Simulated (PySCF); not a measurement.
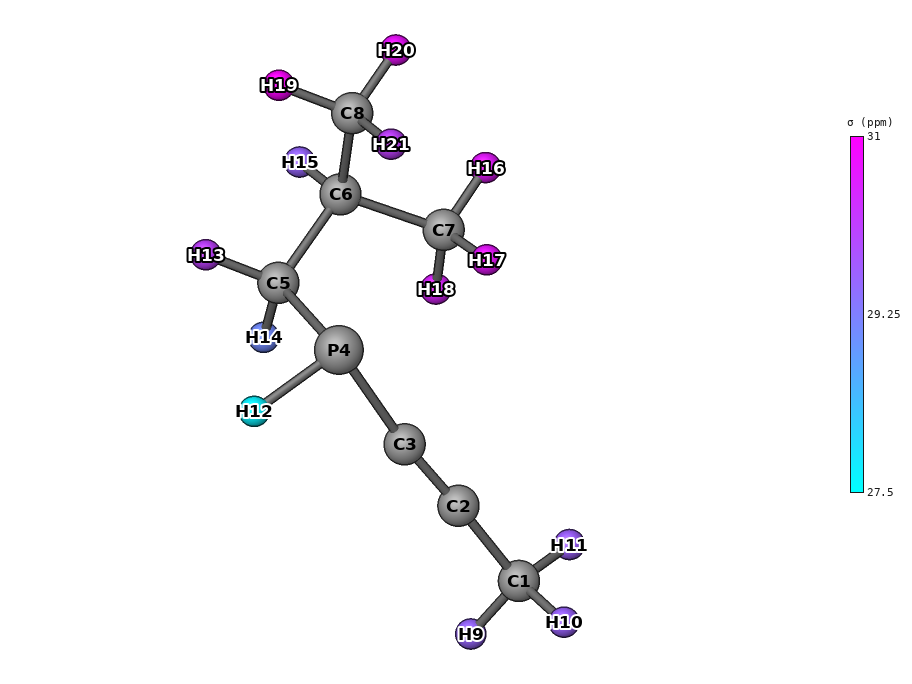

Atoms are coloured by their isotropic NMR shieldings (H only, the others grey). Computed geometry: GFN2-xTB optimisation. No frequency run is at hand to confirm it as a minimum. Level of theory: GIAO PBE0/pcSseg-1 NMR shielding, non-relativistic, gas phase (PySCF 2.14.0).

Which H atom is the most shielded (lowest chemical shift)?

H19 (30.95 ppm).

Which H atom is the least shielded (highest chemical shift)?

H12 (27.68 ppm).

How wide is the range of H shifts?

3.27 ppm.

Give the isotropic NMR shieldings of the H atoms atom by atom.

```csv
atom,σ (ppm)
H9,29.59
H10,29.63
H11,29.67
H12,27.68
H13,30.12
H14,29.07
H15,29.58
H16,30.64
H17,30.68
H18,30.51
H19,30.95
H20,30.74
H21,30.14
```

The geometry is semi-empirical. Around P such bond lengths and angles can be off by a tenth of an ångström or more and by several degrees, and values that hang on the shape move with them.

Timing: the PBE0/pcSseg-1 NMR shielding run behind this (21 atoms in its input) took 87 s (wall time) on one thread (processor not recorded).
